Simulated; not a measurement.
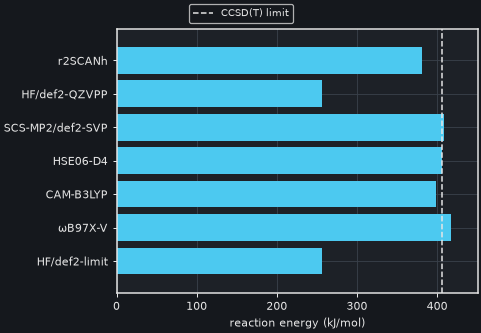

Electronic reaction energy of C₂H₇NZn (C[N](C)[ZnH]) → CH₂ ([CH2]) [triplet] + CH₅NZn (C[NH][ZnH]) (SMILES in brackets) at several levels (functionals in def2-TZVPP unless a basis is named), isolated molecules at PBE0-D4 triple-zeta geometries, minima by their frequencies, no zero-point or thermal terms. The line is frozen-core CCSD(T) at the basis limit (MP2 extrapolated from triple and quadruple zeta, plus CCSD(T) less MP2 in a smaller set). Choice of cores on heavy atoms: Zn/Cu 3s3p. No dispersion term is added to r2SCANh and CAM-B3LYP. The distance of SCS-MP2/def2-SVP to the limit includes basis error. The limit lies 8.8 kJ/mol from CCSD(T)/def2-TZVPP, so the line itself is uncertain by a part of that.

**What range do the values span, the line included?**

From 257.0 kJ/mol (HF/def2-limit) to 417.7 kJ/mol (ωB97X-V).

**Give the values.**

```
           level  kJ/mol  less CCSD(T) limit
         r2SCANh   381.3               −24.2
   HF/def2-QZVPP   257.0              −148.5
SCS-MP2/def2-SVP   408.9                 3.4
        HSE06-D4   405.6                 0.0
       CAM-B3LYP   398.8                −6.8
         ωB97X-V   417.7                12.2
   HF/def2-limit   257.0              −148.5
   CCSD(T) limit   405.5                 0.0
```

Known limits of this run: no scalar relativity up to krypton; other spin states of the triplet species weren't compared here.
